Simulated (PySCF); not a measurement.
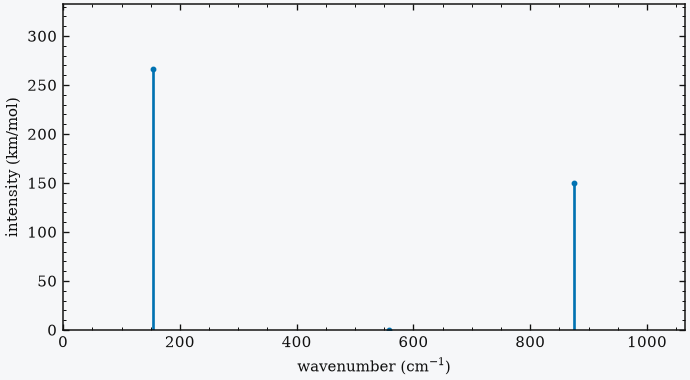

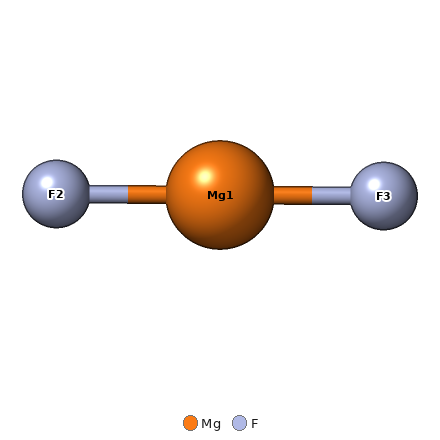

Infrared spectrum of MgF₂, singlet (point group D∞h). Unscaled harmonic wavenumbers and double-harmonic intensities, B3LYP/def2-TZVP with PySCF 2.14.0, isolated molecule. The structure is the lowest point that the starts tried gave, with the shape that electron-pair counting expects. Degenerate modes count as one line, with their intensities summed.

**Which modes are missing from the spectrum (below 0.05 km/mol)?**

558.6 cm⁻¹ (σg+).

**List the modes.**

```tsv
cm⁻¹	km/mol	symmetry
153.3	266.0	πu (×2)
558.6	0.0	σg+
874.6	150.2	σu+
```

One of the runs behind this, made with PySCF (3 atoms in its input), took 10 s of wall time on 2 threads of Arm Neoverse V2. The host was shared with other jobs.
